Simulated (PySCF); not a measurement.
**Geometry relaxation of CH9NOSi2**

System: CH9NOSi2.
Method: PBE0-D3(BJ)/def2-SVP geometry optimisation, gas phase (PySCF 2.14.0).

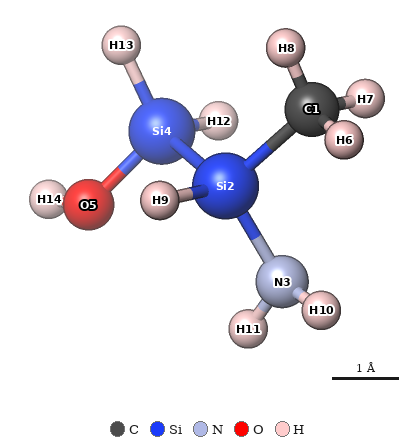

Fig. 1: The structure as given in the input (ball-and-stick view, seen at a tilt; atoms are numbered from 1 in the order of the input).

## Input file
```
{"job": {"xc": "PBE0", "basis": "def2-SVP", "d3": "d3bj", "grid": 1, "shake": 0.01, "kind": "geom"}, "charge": 0, "multiplicity": 1}
C     -1.887620    -0.841110     0.099560
Si    -0.413790     0.094960     0.814040
N     -0.665770     1.749690     0.355280
Si     1.609090    -0.592620    -0.109660
O      2.660130     0.277970     0.730030
H     -2.840360    -0.438360     0.514460
H     -1.957620    -0.698580    -0.981670
H     -1.842470    -1.873350     0.302210
H     -0.482500    -0.103170     2.305610
H     -1.540170     2.189190     0.539760
H      0.087570     2.406680     0.549520
H      1.818010    -0.356830    -1.533190
H      1.862450    -2.012360     0.064390
H      3.585900     0.182810     0.621930
```

The first line tells a small driver script what to run in PySCF; the rest is the geometry in Å.

Launched with:
```bash
OMP_NUM_THREADS=1 python <driver script> task.json out
```

## What the program printed
```
step   0  E = -751.79333147  max force = 0.035942
step   1  E = -751.80377101  max force = 0.007287
step   2  E = -751.80444271  max force = 0.001851
step   3  E = -751.80457160  max force = 0.000737
step   4  E = -751.80465813  max force = 0.001484
step   5  E = -751.80485725  max force = 0.002477
step   6  E = -751.80502333  max force = 0.002054
step   7  E = -751.80531606  max force = 0.000993
step   8  E = -751.80542197  max force = 0.000767
step   9  E = -751.80547999  max force = 0.001025
step  10  E = -751.80552246  max force = 0.000675
step  11  E = -751.80553883  max force = 0.000613
step  12  E = -751.80554477  max force = 0.000287
optimisation converged
```

## Trajectory as extended XYZ (Å, eV, eV/Å), 8 of the 13 frames kept, from step=0 to step=12
```
14
Properties=species:S:1:pos:R:3:forces:R:3 step=0 energy=-20457.33855
C    -1.8876   -0.8411    0.0996   -0.4068   1.8482  -0.0596
Si   -0.4138    0.0950    0.8140   -0.9815  -0.0296  -0.2050
N    -0.6658    1.7497    0.3553    1.2322   0.0603  -0.2512
Si    1.6091   -0.5926   -0.1097   -1.3832  -0.6043  -0.4278
O     2.6601    0.2780    0.7300    0.5557   1.6509   1.6330
H    -2.8404   -0.4384    0.5145    0.3714  -0.1855   0.0054
H    -1.9576   -0.6986   -0.9817    0.1237   0.0202  -0.3101
H    -1.8425   -1.8734    0.3022    0.0148  -1.8137   0.3918
H    -0.4825   -0.1032    2.3056    0.2939  -0.1900   0.0095
H    -1.5402    2.1892    0.5398   -0.8563   0.3105   0.2075
H     0.0876    2.4067    0.5495   -0.0892  -0.0701  -0.0615
H     1.8180   -0.3568   -1.5332   -0.2042   0.1744  -0.8981
H     1.8624   -2.0124    0.0644    0.0197  -1.0424   0.1509
H     3.5859    0.1828    0.6219    1.3097  -0.1289  -0.1847
14
Properties=species:S:1:pos:R:3:forces:R:3 step=2 energy=-20457.64090
C    -1.8831   -0.8714   -0.0767   -0.0317  -0.0878  -0.0550
Si   -0.5139    0.0926    0.7690    0.0831   0.0035   0.0527
N    -0.6696    1.7766    0.3477   -0.0388   0.0190   0.0609
Si    1.6214   -0.5441    0.0484    0.0311   0.0291  -0.0171
O     2.7053    0.4018    0.9185   -0.0952   0.0084   0.0081
H    -2.8694   -0.5348    0.2826    0.0083   0.0056  -0.0013
H    -1.8537   -0.7330   -1.1685    0.0082   0.0106   0.0140
H    -1.8046   -1.9495    0.1412    0.0103   0.0555   0.0031
H    -0.5866   -0.2218    2.2425   -0.0334   0.0190  -0.0062
H    -1.5531    2.2367    0.5515    0.0224  -0.0023  -0.0086
H     0.0966    2.3887    0.6125    0.0134  -0.0085  -0.0141
H     1.7796   -0.3081   -1.4274    0.0117  -0.0296  -0.0022
H     1.8723   -2.0090    0.2734    0.0076   0.0038   0.0095
H     3.6421    0.2631    0.7552    0.0029  -0.0265  -0.0437
14
Properties=species:S:1:pos:R:3:forces:R:3 step=3 energy=-20457.64441
C    -1.8772   -0.8705   -0.0820   -0.0125   0.0331  -0.0166
Si   -0.5136    0.0927    0.7775   -0.0009   0.0129   0.0076
N    -0.6650    1.7791    0.3641    0.0194  -0.0017   0.0287
Si    1.6134   -0.5520    0.0483   -0.0292  -0.0061  -0.0328
O     2.6907    0.4123    0.8999    0.0148   0.0379   0.0329
H    -2.8659   -0.5342    0.2703   -0.0011  -0.0047  -0.0068
H    -1.8366   -0.7282   -1.1725    0.0050   0.0036   0.0049
H    -1.7962   -1.9455    0.1364    0.0020  -0.0362   0.0089
H    -0.5991   -0.2159    2.2510   -0.0142  -0.0126  -0.0060
H    -1.5450    2.2442    0.5664   -0.0082   0.0074   0.0044
H     0.1062    2.3861    0.6264    0.0067  -0.0079  -0.0138
H     1.7727   -0.3390   -1.4305   -0.0099  -0.0250  -0.0100
H     1.8741   -2.0116    0.2933    0.0027  -0.0061   0.0130
H     3.6244    0.2705    0.7212    0.0253   0.0053  -0.0144
14
Properties=species:S:1:pos:R:3:forces:R:3 step=5 energy=-20457.65218
C    -1.8735   -0.8580   -0.1045    0.0430   0.1274   0.0481
Si   -0.5249    0.0789    0.8142   -0.1133   0.0130  -0.0425
N    -0.6258    1.7763    0.4394    0.0483  -0.0283  -0.0438
Si    1.5867   -0.5837    0.0653   -0.0315  -0.0317   0.0199
O     2.6580    0.4911    0.7837    0.1172  -0.0125  -0.0244
H    -2.8737   -0.5231    0.2136   -0.0064  -0.0104  -0.0005
H    -1.7842   -0.6925   -1.1885   -0.0109  -0.0195  -0.0115
H    -1.7994   -1.9357    0.1001   -0.0169  -0.0631  -0.0067
H    -0.6576   -0.2411    2.2807    0.0178  -0.0626  -0.0050
H    -1.4819    2.2787    0.6497   -0.0184   0.0143   0.0211
H     0.1795    2.3450    0.6831    0.0049   0.0051  -0.0059
H     1.6968   -0.5118   -1.4314   -0.0330   0.0039  -0.0093
H     1.9024   -2.0079    0.4277    0.0091   0.0099   0.0233
H     3.5808    0.3718    0.5367   -0.0102   0.0545   0.0372
14
Properties=species:S:1:pos:R:3:forces:R:3 step=7 energy=-20457.66467
C    -1.8981   -0.8128   -0.1416    0.0230   0.0124   0.0125
Si   -0.5520    0.0352    0.8598   -0.0347   0.0012  -0.0150
N    -0.5282    1.7450    0.5473   -0.0197  -0.0032  -0.0267
Si    1.5603   -0.6375    0.1155    0.0511   0.0023   0.0299
O     2.5867    0.6172    0.5723    0.0003  -0.0488  -0.0441
H    -2.9015   -0.4581    0.1417   -0.0022   0.0078   0.0137
H    -1.7534   -0.6143   -1.2144   -0.0163  -0.0101  -0.0075
H    -1.8707   -1.9023    0.0227   -0.0123   0.0170  -0.0076
H    -0.7493   -0.3474    2.3037    0.0060  -0.0215  -0.0006
H    -1.3210    2.3263    0.7984    0.0097  -0.0004   0.0143
H     0.3452    2.2262    0.7401    0.0108  -0.0018  -0.0072
H     1.5713   -0.8091   -1.3783   -0.0017   0.0115   0.0019
H     2.0121   -1.9539    0.6814    0.0106   0.0150   0.0058
H     3.4819    0.5735    0.2213   -0.0244   0.0186   0.0308
14
Properties=species:S:1:pos:R:3:forces:R:3 step=9 energy=-20457.66913
C    -1.9290   -0.7912   -0.1497   -0.0122  -0.0343  -0.0160
Si   -0.5580    0.0080    0.8547    0.0469  -0.0141  -0.0062
N    -0.4911    1.7192    0.5627   -0.0257   0.0141   0.0078
Si    1.5691   -0.6549    0.1260    0.0052   0.0085  -0.0101
O     2.5501    0.6536    0.5270   -0.0527   0.0083   0.0072
H    -2.9181   -0.4122    0.1543    0.0060   0.0100   0.0058
H    -1.7976   -0.5837   -1.2225    0.0001   0.0082   0.0044
H    -1.9353   -1.8835   -0.0024    0.0003   0.0178   0.0036
H    -0.7602   -0.4028    2.2906   -0.0077   0.0134   0.0029
H    -1.2515    2.3267    0.8498    0.0131  -0.0023   0.0044
H     0.4083    2.1650    0.7206    0.0029  -0.0079  -0.0033
H     1.5770   -0.8832   -1.3602    0.0171  -0.0034   0.0042
H     2.0760   -1.9239    0.7477   -0.0025  -0.0023  -0.0035
H     3.4433    0.6508    0.1714    0.0094  -0.0162  -0.0010
14
Properties=species:S:1:pos:R:3:forces:R:3 step=10 energy=-20457.67028
C    -1.9426   -0.7863   -0.1511   -0.0169  -0.0221  -0.0094
Si   -0.5563   -0.0026    0.8437    0.0340  -0.0063   0.0034
N    -0.4816    1.7095    0.5584   -0.0122   0.0094   0.0046
Si    1.5745   -0.6592    0.1212   -0.0192  -0.0091  -0.0193
O     2.5324    0.6618    0.5332   -0.0257   0.0347   0.0133
H    -2.9217   -0.3946    0.1691    0.0030   0.0042  -0.0029
H    -1.8241   -0.5758   -1.2247    0.0053   0.0081   0.0039
H    -1.9617   -1.8783   -0.0064    0.0026   0.0029   0.0030
H    -0.7537   -0.4165    2.2796   -0.0072   0.0114   0.0024
H    -1.2310    2.3220    0.8627    0.0045   0.0008   0.0048
H     0.4249    2.1449    0.7044    0.0044  -0.0053   0.0008
H     1.6020   -0.8871   -1.3646    0.0142  -0.0059   0.0035
H     2.0902   -1.9206    0.7500   -0.0020  -0.0068  -0.0041
H     3.4319    0.6707    0.1943    0.0153  -0.0161  -0.0040
14
Properties=species:S:1:pos:R:3:forces:R:3 step=12 energy=-20457.67089
C    -1.9497   -0.7832   -0.1553    0.0014   0.0053   0.0034
Si   -0.5566   -0.0071    0.8371   -0.0079   0.0034   0.0051
N    -0.4750    1.7061    0.5595    0.0008  -0.0003  -0.0057
Si    1.5740   -0.6625    0.1163   -0.0077  -0.0121  -0.0028
O     2.5163    0.6685    0.5346    0.0087   0.0148  -0.0022
H    -2.9244   -0.3838    0.1686   -0.0013  -0.0012  -0.0043
H    -1.8320   -0.5698   -1.2283    0.0019  -0.0004  -0.0017
H    -1.9752   -1.8748   -0.0114    0.0006  -0.0036  -0.0017
H    -0.7545   -0.4193    2.2736    0.0010  -0.0026  -0.0013
H    -1.2144    2.3224    0.8796    0.0001   0.0012   0.0061
H     0.4377    2.1311    0.6990    0.0015   0.0001  -0.0001
H     1.6223   -0.8958   -1.3677   -0.0016   0.0003   0.0000
H     2.0928   -1.9192    0.7525    0.0005  -0.0009  -0.0002
H     3.4221    0.6756    0.2117    0.0021  -0.0039   0.0055
```

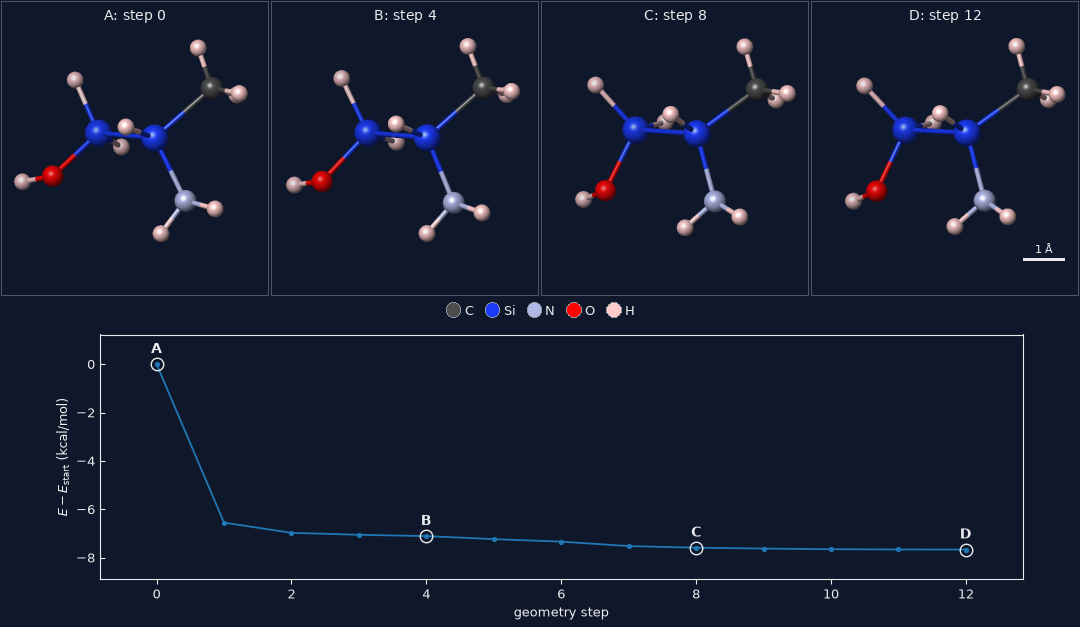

Fig. 2: Frames of the relaxation (ball-and-stick view, seen at a tilt) above the curves, on which the letters mark them (steps are counted from 0).

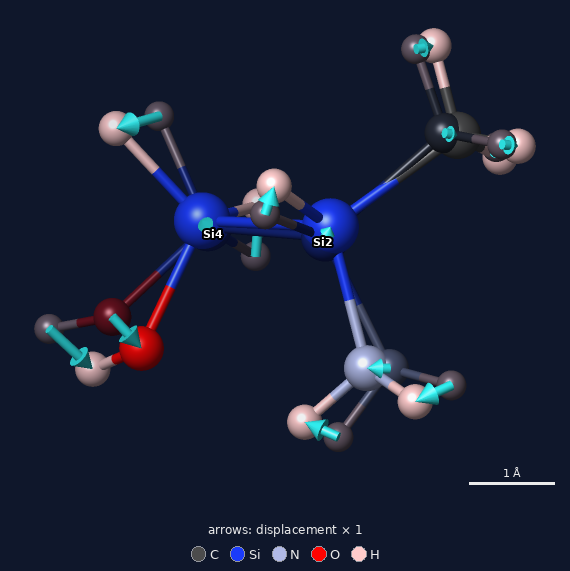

Fig. 3: Start (faint) and end (solid) with the displacements as teal arrows, at true length (ball-and-stick view, seen at a tilt). The two geometries are laid on each other by the best rigid fit. The energy falls by 7.66 kcal/mol in 12 geometry steps. The largest force component goes from 1.8 to 0.015 eV/Å. H14 moves most after the best rigid fit: 0.77 Å. By element the largest moves are H 0.77 Å, O 0.53 Å, N 0.28 Å, Si 0.19 Å, C 0.19 Å. Among the contacts that change: Si4–O5 1.602 → 1.684 Å, Si4–H13 1.453 → 1.501 Å, C1–H8 1.053 → 1.101 Å, Si4–H12 1.458 → 1.503 Å. Among the angles that change: N3–Si2–Si4 107.6° → 100.6°, C1–Si2–N3 105.0° → 111.0°, Si2–Si4–H12 117.7° → 112.1°. (Atoms are counted from 1 in the order of the input.)

## Summary

| quantity | value |
| --- | --- |
| outcome | converged |
| total energy | −751.805545 hartree |
| dipole moment | 0.70 D |
| point group | C1 |
| hardware | 1 CPU thread, shared host |
| wall time | 78 s |
| peak memory | 0.51 GiB |

Hardware used: one thread of Arm Neoverse V1. The machine was shared with other jobs.
